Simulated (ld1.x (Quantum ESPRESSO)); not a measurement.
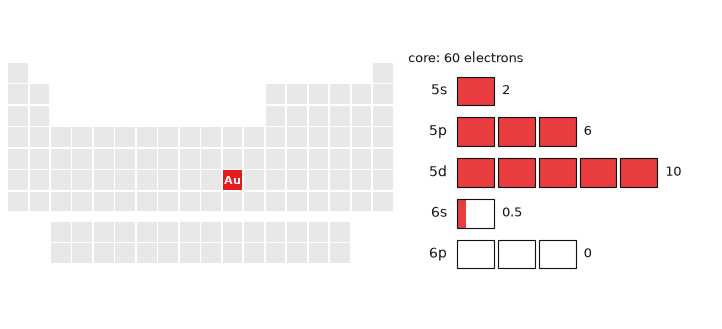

Left, the place of gold in the periodic table; right, the valence shells of the reference configuration: a box for each of the 2l + 1 orbitals, shaded by the share of the shell that is filled, with the electron count at the right.

## Pseudopotential generation, with input and output: Au

Gold (Au, Z = 79), core [Kr] 4d10 4f14, reference valence 5s2 5p6 5d10 6s0.5 6p0 (an ion of charge +0.5), valence charge 19. Level asked for: ultrasoft potential, PBE, scalar-relativistic, made with ld1.x (Quantum ESPRESSO) 7.5.

**Input file**
```
 &input
   title='Au', zed=79., rel=1, dft='PBE', iswitch=3,
   config='[Xe] 4f14 5d10 6s0.5 6p0',
   nld=3, rlderiv=2.25, eminld=-10.0, emaxld=5.0, deld=0.04
 /
 &inputp
   pseudotype=3, tm=.true., lloc=-2, rcloc=1.85,
   nlcc=.true., new_core_ps=.true., rcore=0.95,
   which_augfun='PSQ', rmatch_augfun=1.05,
   file_pseudopw='Au.UPF', file_wfcaegen='ae.wfc', file_wfcncgen='nc.wfc', file_beta='beta', file_chi='chi', file_wfcusgen='us.wfc'
 /
6
5S  1  0   2.00   0.00  1.55  1.85  0.0
6S  2  0   0.50   0.00  1.55  1.85  0.0
5P  2  1   6.00   0.00  1.40  1.50  0.0
6P  3  1   0.00   0.00  1.40  1.50  0.0
5D  3  2  10.00   0.00  1.75  2.05  0.0
5D  3  2   0.00  -0.50  1.75  2.05  0.0
 &test
   configts(1)='5s2 5p6 5d10 6s0.5 6p0'
 /
```

Run as:
```bash
ld1.x < Au.in > Au.out
```

**Log**
```
     Program LD1 v.7.5
     --------------------------- All-electron run ----------------------------

     Au
     scalar relativistic calculation

     atomic number is 79.00
     dft =PBE   lsd =0 sic =0 latt =0  beta=0.20 tr2=1.0E-14
     Exchange-correlation= PBE
                           (   1   4   3   4   0   0   0)
     mesh =1279 r(mesh) = 100.03820 a.u. xmin = -7.00 dx = 0.01250
     1 Ry =  13.60569312 eV, c = 137.03599908

     n l     nl                  e(Ry)          e(Ha)          e(eV)
     1 0     1S 1( 2.00)     -5938.1517     -2969.0758    -80792.6696
     2 0     2S 1( 2.00)     -1047.9428      -523.9714    -14257.9879
     2 1     2P 1( 6.00)      -905.8337      -452.9169    -12324.4957
     3 0     3S 1( 2.00)      -247.5686      -123.7843     -3368.3428
     3 1     3P 1( 6.00)      -206.3584      -103.1792     -2807.6494
     4 0     4S 1( 2.00)       -53.9692       -26.9846      -734.2887
     4 1     4P 1( 6.00)       -40.4594       -20.2297      -550.4788
     3 2     3D 1(10.00)      -162.3852       -81.1926     -2209.3638
     5 0     5S 1( 2.00)        -8.2661        -4.1330      -112.4660
     5 1     5P 1( 6.00)        -4.6971        -2.3485       -63.9069
     4 2     4D 1(10.00)       -24.2522       -12.1261      -329.9683
     4 3     4F 1(14.00)        -6.2616        -3.1308       -85.1940
     5 2     5D 1(10.00)        -0.8056        -0.4028       -10.9612
     6 0     6S 1( 0.50)        -0.6891        -0.3445        -9.3753
     6 1     6P 1( 0.00)        -0.2624        -0.1312        -3.5702

     final scf error:  4.4E-15 reached in  33 iterations

     Etot =  -38023.473458 Ry,  -19011.736729 Ha, -517335.711335 eV

     Ekin =   42555.554696 Ry,   21277.777348 Ha,  578997.817870 eV
     Encl =  -94603.460737 Ry,  -47301.730369 Ha,-1287145.655164 eV
     Eh   =   14748.817354 Ry,    7374.408677 Ha,  200667.882851 eV
     Exc  =    -724.384771 Ry,    -362.192385 Ha,   -9855.756891 eV

     normalization and overlap integrals

     s(1S/1S) =  1.000000  <r> =   0.0169  <r2> =    0.0004  r(max) =   0.0104
     s(2S/2S) =  1.000000  <r> =   0.0711  <r2> =    0.0060  r(max) =   0.0604
     s(2P/2P) =  1.000000  <r> =   0.0642  <r2> =    0.0050  r(max) =   0.0501
     s(3S/3S) =  1.000000  <r> =   0.1838  <r2> =    0.0386  r(max) =   0.1704
     s(3P/3P) =  1.000000  <r> =   0.1851  <r2> =    0.0397  r(max) =   0.1683
     s(4S/4S) =  1.000000  <r> =   0.4070  <r2> =    0.1869  r(max) =   0.3841
     s(4P/4P) =  1.000000  <r> =   0.4335  <r2> =    0.2136  r(max) =   0.4038
     s(3D/3D) =  1.000000  <r> =   0.1677  <r2> =    0.0329  r(max) =   0.1378
     s(5S/5S) =  1.000000  <r> =   0.9273  <r2> =    0.9650  r(max) =   0.8441
     s(5P/5P) =  1.000000  <r> =   1.0735  <r2> =    1.3047  r(max) =   0.9565
     s(4D/4D) =  1.000000  <r> =   0.4584  <r2> =    0.2428  r(max) =   0.4088
     s(4F/4F) =  1.000000  <r> =   0.4987  <r2> =    0.3016  r(max) =   0.3746
     s(5D/5D) =  1.000000  <r> =   1.5968  <r2> =    3.0661  r(max) =   1.2129
     s(6S/6S) =  1.000000  <r> =   2.7436  <r2> =    8.6113  r(max) =   2.2661
     s(6P/6P) =  1.000000  <r> =   4.0880  <r2> =   19.4352  r(max) =   3.2562

     ------------------------ End of All-electron run ------------------------

     --------------------- Generating US pseudopotential ---------------------

      Generating local potential from pseudized AE potential:
      Matching radius rcloc =   1.8500
      Enforcing V''(0)=0 (lloc=-2)

      Local pseudo, rcloc= 1.832 Estimated cut-off energy=     9.76 Ry

      Computing core charge for nlcc:

       r > 0.96 : true rho core
      Core charge pseudized with two Bessel functions
      Integrated core pseudo-charge :  14.36
      Wfc-us  5S rcutus= 1.832  Estimated cut-off energy=    17.46 Ry
      Wfc-us  6S rcutus= 1.832  Estimated cut-off energy=    35.42 Ry
      Wfc-us  5P rcutus= 1.500  Estimated cut-off energy=    37.32 Ry
      Wfc-us  6P rcutus= 1.500  Estimated cut-off energy=    65.03 Ry
      Wfc-us  5D rcutus= 2.025  Estimated cut-off energy=    28.55 Ry
      Wfc-us  5D rcutus= 2.025  Estimated cut-off energy=    30.33 Ry

     Q pseudized with Bessel functions
     Expected ecutrho=     328.4641 due to l1=  2   l2=  2

 %%%%%%%%%%%%%%%%%%%%%%%%%%%%%%%%%%%%%%%%%%%%%%%%%%%%%%%%%%%%%%%%%%%%%%%%%%%%%%
     Error in routine chargeps (1):
     negative rho
 %%%%%%%%%%%%%%%%%%%%%%%%%%%%%%%%%%%%%%%%%%%%%%%%%%%%%%%%%%%%%%%%%%%%%%%%%%%%%%

     stopping ...
```

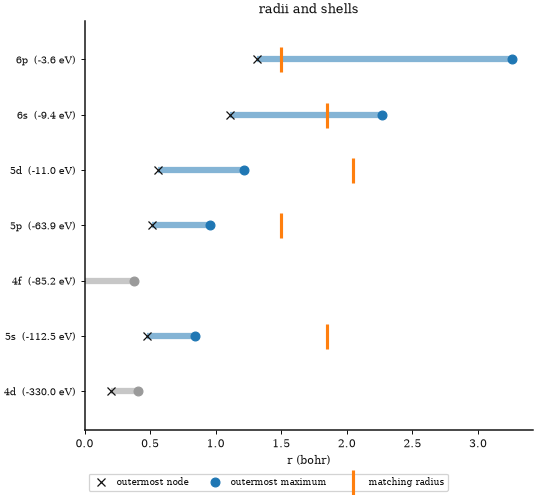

Outer shells of the all-electron reference atom: each bar runs from the outermost node (or the nucleus) to the outermost maximum of u(r); the tick is the radius chosen for the pseudo-wave. Shells without a tick have no pseudo-wave of their own. Levels, nodes and maxima are from ld1.x, scalar-relativistic.

- Radii against the shells: 5s: 1.85 bohr, outside the maximum; 5p: 1.50 bohr, outside the maximum; 5d: 2.05 bohr, outside the maximum; 6s: 1.85 bohr, between node and maximum; 6p: 1.50 bohr, between node and maximum.

**What the run reported**

```tsv
quantity	value
outcome	ended with an error
hardware	1 CPU thread, shared host
```

**What went wrong**

The generator stopped with the message “chargeps: negative rho”. In words: the spherical valence density built from the smooth waves and the augmentation charge turned negative at some radius.

The calculation behind this lasted 0.24 s of wall time on one thread (processor not recorded).
